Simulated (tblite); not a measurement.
Run report: C7H18AlP, geometry relaxation (part 1 of 3)

C7H18AlP, computed with GFN2-xTB geometry optimisation, gas phase (tblite 0.8.0).

It belongs to a series of runs on one base structure; here: H replaced by CH3.

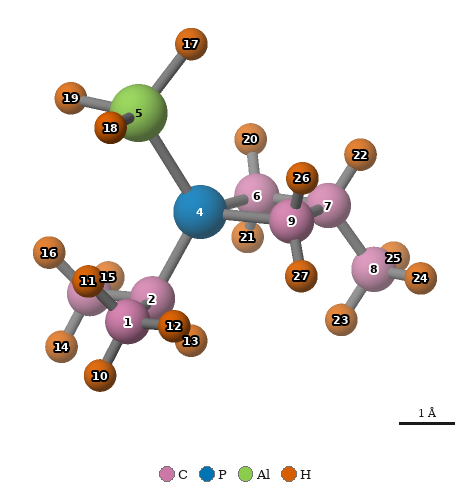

Figure 1. The starting structure (ball-and-stick view, seen at a tilt; atoms are numbered from 1 in the order of the input). Sticks mark near contacts.

### Input file
```
{"job": {"kind": "relax", "xc": "GFN2-xTB", "basis": "xTB"}, "charge": 0, "multiplicity": 1}
C     -2.119400    -0.779300     1.328900
C     -1.348100    -0.788300     0.007800
C     -2.270100    -0.646700    -1.178900
P     -0.101800     0.550700     0.005100
Al    -0.826700     2.706900     0.179600
C      1.201400     0.280900    -1.211400
C      2.284900    -0.016300    -0.163600
C      2.855100    -1.433400    -0.264900
C      1.346600     0.159200     1.037500
H     -2.861000    -1.615600     1.352700
H     -2.682600     0.179200     1.445100
H     -1.440000    -0.903300     2.191600
H     -0.815100    -1.763100    -0.056100
H     -3.006200    -1.479900    -1.204400
H     -1.699500    -0.662400    -2.125200
H     -2.837600     0.318900    -1.118500
H      0.436900     3.690400     0.151600
H     -1.629900     2.889400     1.539500
H     -1.785600     3.036200    -1.056000
H      1.427300     1.215700    -1.766000
H      0.967900    -0.570000    -1.870500
H      3.090400     0.748500    -0.166500
H      2.039900    -2.186200    -0.247600
H      3.525000    -1.642000     0.583300
H      3.424500    -1.534900    -1.210700
H      1.619500     1.030300     1.671000
H      1.184000    -0.758600     1.632100
```

The first line tells a small driver script what to run in tblite; the rest is the geometry in Å.

Hardware: 1 CPU thread, shared host.

Launched with:
```bash
OMP_NUM_THREADS=1 python <driver script> task.json out
```

### The program's output
```
step      E/eV     max force
  0    -754.98497    3.288
  1    -755.26606    2.378
  2    -755.47399    1.099
  3    -755.56089    0.522
  4    -755.61534    0.395
  5    -755.63522    0.249
  6    -755.64552    0.226
  7    -755.65116    0.145
  8    -755.65502    0.128
  9    -755.65809    0.106
 10    -755.66057    0.113
 11    -755.66275    0.130
 12    -755.66546    0.155
 13    -755.66888    0.159
 14    -755.67203    0.154
 15    -755.67405    0.093
 16    -755.67533    0.063
 17    -755.67652    0.069
 18    -755.67786    0.101
 19    -755.67906    0.087
 20    -755.67988    0.053
 21    -755.68046    0.043
 22    -755.68095    0.058
 23    -755.68139    0.055
 24    -755.68178    0.042
 25    -755.68216    0.042
 26    -755.68262    0.048
 27    -755.68313    0.057
 28    -755.68358    0.040
 29    -755.68390    0.026
 30    -755.68410    0.026
 31    -755.68427    0.029
 32    -755.68441    0.025
 33    -755.68453    0.023
 34    -755.68462    0.018
 35    -755.68467    0.012
 36    -755.68471    0.010
```

### Trajectory as extended XYZ (Å, eV, eV/Å), 30 of the 37 frames kept, from step=0 to step=36
```
27
Properties=species:S:1:pos:R:3:forces:R:3 step=0 energy=-754.98497
C    -2.1194   -0.7793    1.3289   -0.5890   0.1380   0.3570
C    -1.3481   -0.7883    0.0078    0.2770  -1.3060   0.4410
C    -2.2701   -0.6467   -1.1789   -0.7540   0.3590  -0.6040
P    -0.1018    0.5507    0.0051   -0.5360   0.0400   0.3270
Al   -0.8267    2.7069    0.1796   -1.1560   3.0740   0.1680
C     1.2014    0.2809   -1.2114    0.5540  -0.0070  -1.4390
C     2.2849   -0.0163   -0.1636    0.1070  -0.1990   0.1190
C     2.8551   -1.4334   -0.2649    0.1170  -0.0700  -0.1960
C     1.3466    0.1592    1.0375    0.1940  -0.1080   1.3150
H    -2.8610   -1.6156    1.3527    0.5800   0.6460  -0.0450
H    -2.6826    0.1792    1.4451    0.4970  -0.6650  -0.0640
H    -1.4400   -0.9033    2.1916   -0.3190   0.1240  -0.3850
H    -0.8151   -1.7631   -0.0561   -0.1210   0.2110  -0.0660
H    -3.0062   -1.4799   -1.2044    0.4510   0.5450   0.0120
H    -1.6995   -0.6624   -2.1252   -0.2990   0.0610   0.3730
H    -2.8376    0.3189   -1.1185    0.5120  -0.7530  -0.0800
H     0.4369    3.6904    0.1516    0.2220  -0.6320  -0.0360
H    -1.6299    2.8894    1.5395    0.1940  -0.5220   0.0370
H    -1.7856    3.0362   -1.0560    0.2120  -0.5270  -0.0600
H     1.4273    1.2157   -1.7660   -0.2660  -0.6200  -0.0910
H     0.9679   -0.5700   -1.8705    0.3280   0.4000  -0.1460
H     3.0904    0.7485   -0.1665   -0.3340  -0.5620  -0.0470
H     2.0399   -2.1862   -0.2476    0.4810   0.4920  -0.0800
H     3.5250   -1.6420    0.5833   -0.2140   0.1010  -0.3770
H     3.4245   -1.5349   -1.2107   -0.3190  -0.0500   0.5890
H     1.6195    1.0303    1.6710   -0.1730  -0.6310  -0.0500
H     1.1840   -0.7586    1.6321    0.3510   0.4590   0.0250
27
Properties=species:S:1:pos:R:3:forces:R:3 step=1 energy=-755.26606
C    -2.1278   -0.7773    1.3340   -0.0040  -0.0830   0.0440
C    -1.3441   -0.8070    0.0141   -0.2850  -0.3880   0.1070
C    -2.2808   -0.6416   -1.1875    0.0420  -0.0650   0.0200
P    -0.1094    0.5513    0.0098   -0.1670   0.2560   0.1430
Al   -0.8432    2.7508    0.1820   -0.8360   2.2230   0.1140
C     1.2093    0.2808   -1.2320    0.2230  -0.0950  -0.1560
C     2.2864   -0.0192   -0.1619   -0.2520  -0.1850   0.0870
C     2.8568   -1.4344   -0.2677    0.0070   0.1100   0.0230
C     1.3494    0.1576    1.0562    0.0680  -0.0740   0.1780
H    -2.8528   -1.6064    1.3521    0.2390   0.3240   0.0100
H    -2.6755    0.1697    1.4442    0.2530  -0.2590  -0.0450
H    -1.4446   -0.9015    2.1861   -0.2370   0.1050  -0.1990
H    -0.8169   -1.7601   -0.0570    0.0640  -0.2560  -0.0710
H    -2.9998   -1.4721   -1.2042    0.1590   0.2910  -0.0440
H    -1.7038   -0.6615   -2.1199   -0.1980   0.0690   0.1510
H    -2.8302    0.3082   -1.1197    0.2280  -0.2720  -0.0360
H     0.4400    3.6814    0.1511    0.2550  -0.4750  -0.0310
H    -1.6271    2.8820    1.5400    0.1050  -0.4140   0.1320
H    -1.7826    3.0287   -1.0568    0.1070  -0.4070  -0.1420
H     1.4235    1.2069   -1.7673   -0.1270  -0.2150  -0.3330
H     0.9726   -0.5643   -1.8726    0.2510   0.0970  -0.3790
H     3.0857    0.7405   -0.1672   -0.1770  -0.3990  -0.0250
H     2.0468   -2.1792   -0.2487    0.2810   0.2970  -0.0770
H     3.5220   -1.6405    0.5779   -0.1000   0.0620  -0.2410
H     3.4200   -1.5356   -1.2023   -0.1300  -0.0640   0.2670
H     1.6171    1.0213    1.6703   -0.0430  -0.2720   0.2230
H     1.1890   -0.7520    1.6325    0.2750   0.0910   0.2790
27
Properties=species:S:1:pos:R:3:forces:R:3 step=2 energy=-755.47399
C    -2.1311   -0.7789    1.3372    0.3320  -0.1010  -0.2540
C    -1.3505   -0.8249    0.0195   -0.1280   0.2390  -0.1070
C    -2.2838   -0.6414   -1.1903    0.4380  -0.2470   0.3620
P    -0.1170    0.5586    0.0155   -0.0560   0.4330  -0.0110
Al   -0.8727    2.8293    0.1861   -0.3710   1.0330   0.0640
C     1.2186    0.2782   -1.2442   -0.1950  -0.1300   0.5100
C     2.2800   -0.0254   -0.1588   -0.2300  -0.0490   0.0240
C     2.8576   -1.4318   -0.2682   -0.0990   0.2090   0.1240
C     1.3524    0.1550    1.0684   -0.1330  -0.0650  -0.4410
H    -2.8429   -1.5938    1.3521   -0.1920  -0.1320   0.0690
H    -2.6657    0.1588    1.4426    0.0130   0.1450  -0.0330
H    -1.4529   -0.8979    2.1785    0.0090   0.0440   0.0980
H    -0.8158   -1.7660   -0.0593    0.0970  -0.3900  -0.0510
H    -2.9929   -1.4610   -1.2053   -0.1730  -0.0630  -0.0830
H    -1.7109   -0.6592   -2.1136   -0.0010   0.0480  -0.0890
H    -2.8211    0.2965   -1.1211   -0.0160   0.1610   0.0320
H     0.4483    3.6648    0.1500    0.3030  -0.2230  -0.0240
H    -1.6231    2.8676    1.5439   -0.0330  -0.2430   0.2700
H    -1.7784    3.0145   -1.0611   -0.0670  -0.2160  -0.2800
H     1.4185    1.1975   -1.7771   -0.0040   0.0310  -0.4050
H     0.9814   -0.5594   -1.8838    0.1820  -0.0750  -0.4230
H     3.0789    0.7264   -0.1681   -0.0590  -0.2290   0.0040
H     2.0572   -2.1683   -0.2513   -0.0230  -0.0040  -0.0530
H     3.5180   -1.6383    0.5692    0.0810   0.0240   0.0160
H     3.4146   -1.5377   -1.1916    0.0740  -0.0390  -0.0860
H     1.6149    1.0103    1.6762    0.0700   0.0060   0.3700
H     1.1986   -0.7470    1.6403    0.1830  -0.1650   0.3970
27
Properties=species:S:1:pos:R:3:forces:R:3 step=4 energy=-755.61534
C    -2.1232   -0.7833    1.3297    0.0610  -0.0510  -0.0290
C    -1.3493   -0.8329    0.0195    0.3310   0.1960  -0.0880
C    -2.2724   -0.6489   -1.1801    0.0490  -0.0490   0.0100
P    -0.1286    0.5854    0.0198   -0.0150   0.2430  -0.0570
Al   -0.9134    2.9403    0.1930    0.0320  -0.0740   0.0260
C     1.2140    0.2728   -1.2401   -0.3390   0.0550   0.0650
C     2.2664   -0.0313   -0.1558   -0.1200   0.0630  -0.0340
C     2.8549   -1.4228   -0.2651   -0.0220  -0.0890  -0.0020
C     1.3466    0.1506    1.0672   -0.2030   0.0280  -0.0010
H    -2.8447   -1.5908    1.3556   -0.1620  -0.1450   0.0430
H    -2.6562    0.1566    1.4389    0.0110   0.1360  -0.0860
H    -1.4569   -0.8934    2.1784    0.1170  -0.0110   0.1260
H    -0.8125   -1.7842   -0.0633    0.0260  -0.0430  -0.0050
H    -2.9959   -1.4560   -1.2101   -0.1330  -0.1130  -0.0330
H    -1.7153   -0.6556   -2.1128    0.0940  -0.0060  -0.0700
H    -2.8124    0.2926   -1.1199    0.0340   0.0990   0.0980
H     0.4715    3.6416    0.1479    0.2450   0.0260  -0.0120
H    -1.6227    2.8446    1.5622   -0.1150  -0.0290   0.2760
H    -1.7801    2.9932   -1.0806   -0.1700   0.0000  -0.2920
H     1.4136    1.1863   -1.8020    0.0130  -0.1220  -0.1250
H     0.9982   -0.5565   -1.9111    0.0920   0.0250  -0.1010
H     3.0709    0.7046   -0.1685    0.0470   0.0270   0.0220
H     2.0627   -2.1612   -0.2557   -0.1530  -0.1510  -0.0050
H     3.5196   -1.6347    0.5646    0.0970   0.0450   0.1200
H     3.4136   -1.5402   -1.1869    0.0730   0.0510  -0.1160
H     1.6160    0.9979    1.6967    0.0450  -0.0910   0.1390
H     1.2156   -0.7482    1.6641    0.0640  -0.0200   0.1330
27
Properties=species:S:1:pos:R:3:forces:R:3 step=5 energy=-755.63522
C    -2.1205   -0.7853    1.3276   -0.0020  -0.0150   0.0470
C    -1.3417   -0.8309    0.0177    0.2030   0.0820  -0.0170
C    -2.2693   -0.6513   -1.1780   -0.0460   0.0110  -0.0910
P    -0.1316    0.5963    0.0195   -0.0210   0.1230  -0.0180
Al   -0.9215    2.9628    0.1951    0.0650  -0.2250   0.0040
C     1.2059    0.2729   -1.2384   -0.1960   0.0590  -0.0820
C     2.2610   -0.0312   -0.1558   -0.0820   0.0270  -0.0250
C     2.8540   -1.4229   -0.2646   -0.0230  -0.1120  -0.0240
C     1.3411    0.1503    1.0675   -0.1340   0.0360   0.1060
H    -2.8483   -1.5931    1.3572   -0.0360  -0.0370   0.0110
H    -2.6538    0.1588    1.4362    0.0600   0.0330  -0.0980
H    -1.4553   -0.8926    2.1810    0.0650  -0.0150   0.0490
H    -0.8114   -1.7888   -0.0642    0.0450   0.0630  -0.0020
H    -2.9993   -1.4573   -1.2118   -0.0290  -0.0390  -0.0020
H    -1.7142   -0.6549   -2.1140    0.0660  -0.0180  -0.0230
H    -2.8097    0.2937   -1.1176    0.0750   0.0160   0.0960
H     0.4817    3.6371    0.1472    0.1730   0.0460  -0.0060
H    -1.6250    2.8390    1.5720   -0.0940   0.0190   0.2040
H    -1.7841    2.9885   -1.0910   -0.1330   0.0390  -0.2070
H     1.4128    1.1810   -1.8098    0.0000  -0.1230  -0.0610
H     1.0038   -0.5552   -1.9191    0.0350   0.0490  -0.0050
H     3.0702    0.7005   -0.1682    0.0090   0.0470   0.0180
H     2.0607   -2.1629   -0.2567   -0.0910  -0.1190   0.0040
H     3.5220   -1.6330    0.5661    0.0300   0.0580   0.0600
H     3.4149   -1.5397   -1.1882    0.0240   0.0640  -0.0460
H     1.6171    0.9931    1.7040    0.0250  -0.1060   0.0720
H     1.2207   -0.7487    1.6719    0.0130   0.0380   0.0360
27
Properties=species:S:1:pos:R:3:forces:R:3 step=6 energy=-755.64552
C    -2.1189   -0.7865    1.3273   -0.0040   0.0040   0.0470
C    -1.3347   -0.8278    0.0164    0.0190  -0.0100   0.0210
C    -2.2683   -0.6524   -1.1785   -0.0360   0.0260  -0.0760
P    -0.1332    0.6037    0.0190   -0.0300   0.0310   0.0190
Al   -0.9235    2.9674    0.1960    0.0460  -0.2210  -0.0120
C     1.1983    0.2740   -1.2385   -0.0390   0.0300  -0.0970
C     2.2569   -0.0306   -0.1564   -0.0540  -0.0100  -0.0040
C     2.8529   -1.4250   -0.2647   -0.0420  -0.0590  -0.0210
C     1.3359    0.1509    1.0689   -0.0520   0.0240   0.0920
H    -2.8509   -1.5951    1.3582    0.0560   0.0430  -0.0110
H    -2.6517    0.1607    1.4331    0.0850  -0.0310  -0.0890
H    -1.4532   -0.8926    2.1832    0.0150  -0.0130  -0.0070
H    -0.8098   -1.7897   -0.0647    0.0710   0.1140  -0.0040
H    -3.0015   -1.4588   -1.2127    0.0440   0.0200   0.0140
H    -1.7123   -0.6550   -2.1152    0.0330  -0.0190   0.0010
H    -2.8072    0.2948   -1.1146    0.0860  -0.0260   0.0760
H     0.4897    3.6362    0.1468    0.1020   0.0270  -0.0020
H    -1.6280    2.8371    1.5805   -0.0590   0.0360   0.1260
H    -1.7886    2.9874   -1.0998   -0.0790   0.0470  -0.1180
H     1.4125    1.1766   -1.8147   -0.0080  -0.0760  -0.0510
H     1.0069   -0.5539   -1.9228   -0.0170   0.0370   0.0260
H     3.0700    0.6997   -0.1676   -0.0540   0.0170   0.0110
H     2.0579   -2.1662   -0.2571   -0.0180  -0.0730   0.0060
H     3.5237   -1.6311    0.5680   -0.0330   0.0600  -0.0070
H     3.4160   -1.5381   -1.1899   -0.0210   0.0560   0.0170
H     1.6182    0.9891    1.7088    0.0150  -0.0840   0.0520
H     1.2231   -0.7485    1.6762   -0.0270   0.0520  -0.0090
27
Properties=species:S:1:pos:R:3:forces:R:3 step=7 energy=-755.65116
C    -2.1178   -0.7870    1.3280    0.0200   0.0080   0.0130
C    -1.3312   -0.8255    0.0159   -0.0840  -0.0470   0.0280
C    -2.2681   -0.6525   -1.1799    0.0120   0.0150  -0.0200
P    -0.1340    0.6074    0.0189   -0.0280  -0.0310   0.0310
Al   -0.9222    2.9613    0.1960    0.0080  -0.1310  -0.0170
C     1.1936    0.2752   -1.2395    0.0500   0.0010  -0.0450
C     2.2540   -0.0303   -0.1569   -0.0410  -0.0310   0.0130
C     2.8515   -1.4272   -0.2651   -0.0550   0.0060  -0.0070
C     1.3323    0.1517    1.0705    0.0040   0.0090   0.0320
H    -2.8514   -1.5957    1.3584    0.0880   0.0710  -0.0170
H    -2.6494    0.1615    1.4299    0.0820  -0.0420  -0.0680
H    -1.4516   -0.8930    2.1845   -0.0100  -0.0080  -0.0290
H    -0.8075   -1.7877   -0.0649    0.0900   0.1130  -0.0080
H    -3.0020   -1.4596   -1.2127    0.0700   0.0460   0.0160
H    -1.7105   -0.6555   -2.1160    0.0100  -0.0140   0.0100
H    -2.8047    0.2954   -1.1115    0.0750  -0.0280   0.0510
H     0.4950    3.6371    0.1466    0.0470  -0.0100   0.0000
H    -1.6308    2.8376    1.5868   -0.0250   0.0310   0.0610
H    -1.7925    2.9885   -1.1061   -0.0320   0.0350  -0.0480
H     1.4124    1.1735   -1.8177   -0.0100  -0.0240  -0.0630
H     1.0075   -0.5528   -1.9235   -0.0500   0.0080   0.0180
H     3.0691    0.7003   -0.1671   -0.0970  -0.0190   0.0050
H     2.0557   -2.1697   -0.2570    0.0300  -0.0380   0.0020
H     3.5239   -1.6291    0.5691   -0.0690   0.0530  -0.0450
H     3.4164   -1.5362   -1.1908   -0.0460   0.0420   0.0480
H     1.6191    0.9862    1.7120    0.0110  -0.0500   0.0540
H     1.2231   -0.7476    1.6777   -0.0500   0.0360  -0.0140
27
Properties=species:S:1:pos:R:3:forces:R:3 step=9 energy=-755.65809
C    -2.1149   -0.7872    1.3285    0.0490   0.0060  -0.0380
C    -1.3309   -0.8244    0.0163   -0.0260  -0.0190  -0.0030
C    -2.2662   -0.6523   -1.1815    0.0660  -0.0060   0.0510
P    -0.1360    0.6093    0.0198    0.0070  -0.0660   0.0020
Al   -0.9199    2.9467    0.1950   -0.0400   0.0500  -0.0060
C     1.1902    0.2765   -1.2415    0.0360  -0.0210   0.0290
C     2.2483   -0.0314   -0.1567   -0.0340  -0.0180   0.0160
C     2.8466   -1.4288   -0.2656   -0.0490   0.0580   0.0110
C     1.3284    0.1531    1.0729    0.0240  -0.0130  -0.0290
H    -2.8479   -1.5934    1.3579    0.0370   0.0200  -0.0090
H    -2.6429    0.1613    1.4227    0.0350   0.0190  -0.0190
H    -1.4498   -0.8939    2.1848    0.0050   0.0010  -0.0150
H    -0.7995   -1.7796   -0.0656    0.1000   0.0340  -0.0110
H    -2.9992   -1.4585   -1.2120    0.0370   0.0250   0.0040
H    -1.7075   -0.6569   -2.1167    0.0030   0.0000   0.0090
H    -2.7982    0.2956   -1.1054    0.0320   0.0150   0.0090
H     0.5031    3.6372    0.1464   -0.0400  -0.0780   0.0010
H    -1.6351    2.8401    1.5968    0.0260   0.0120  -0.0400
H    -1.7983    2.9919   -1.1153    0.0340   0.0050   0.0460
H     1.4120    1.1694   -1.8248   -0.0070   0.0200  -0.0510
H     1.0049   -0.5518   -1.9235   -0.0710  -0.0320   0.0050
H     3.0627    0.7001   -0.1662   -0.0860  -0.0300   0.0020
H     2.0548   -2.1761   -0.2569    0.0420  -0.0090  -0.0040
H     3.5204   -1.6240    0.5683   -0.0620   0.0270  -0.0290
H     3.4142   -1.5317   -1.1897   -0.0520   0.0190   0.0280
H     1.6210    0.9807    1.7187    0.0060   0.0000   0.0420
H     1.2199   -0.7454    1.6789   -0.0710  -0.0180  -0.0030
27
Properties=species:S:1:pos:R:3:forces:R:3 step=10 energy=-755.66057
C    -2.1125   -0.7872    1.3279    0.0390   0.0060  -0.0330
C    -1.3313   -0.8250    0.0165    0.0630   0.0050  -0.0170
C    -2.2639   -0.6523   -1.1810    0.0530  -0.0030   0.0420
P    -0.1370    0.6088    0.0205    0.0220  -0.0270  -0.0150
Al   -0.9209    2.9445    0.1946   -0.0350   0.0750   0.0020
C     1.1898    0.2765   -1.2422   -0.0170  -0.0140   0.0190
C     2.2448   -0.0324   -0.1562   -0.0310   0.0010   0.0040
C     2.8433   -1.4279   -0.2656   -0.0300   0.0360   0.0100
C     1.3273    0.1532    1.0737    0.0000  -0.0160  -0.0130
H    -2.8453   -1.5916    1.3575   -0.0010  -0.0160  -0.0040
H    -2.6390    0.1614    1.4192    0.0140   0.0460  -0.0020
H    -1.4490   -0.8942    2.1844    0.0250   0.0040   0.0000
H    -0.7936   -1.7755   -0.0662    0.0920  -0.0100  -0.0100
H    -2.9969   -1.4571   -1.2117    0.0100   0.0010   0.0010
H    -1.7064   -0.6574   -2.1166    0.0130   0.0050   0.0060
H    -2.7944    0.2956   -1.1026    0.0170   0.0320  -0.0030
H     0.5058    3.6347    0.1463   -0.0670  -0.0910   0.0000
H    -1.6362    2.8409    1.6002    0.0360   0.0100  -0.0690
H    -1.7999    2.9929   -1.1182    0.0450   0.0000   0.0680
H     1.4115    1.1678   -1.8294   -0.0080   0.0090  -0.0200
H     1.0023   -0.5520   -1.9237   -0.0670  -0.0360   0.0130
H     3.0576    0.6988   -0.1658   -0.0440  -0.0050   0.0030
H     2.0557   -2.1788   -0.2570    0.0150  -0.0110  -0.0050
H     3.5173   -1.6211    0.5670   -0.0360   0.0150   0.0080
H     3.4119   -1.5293   -1.1883   -0.0390   0.0160  -0.0030
H     1.6219    0.9780    1.7228    0.0000   0.0060   0.0190
H     1.2170   -0.7448    1.6796   -0.0710  -0.0370  -0.0030
```

The GFN2-xTB geometry optimisation behind this (27 atoms in its input) took 0.42 s of wall time on one thread of Arm Neoverse V1, with a peak memory of 0.18 GiB. The machine was shared with other jobs, which can slow a run.
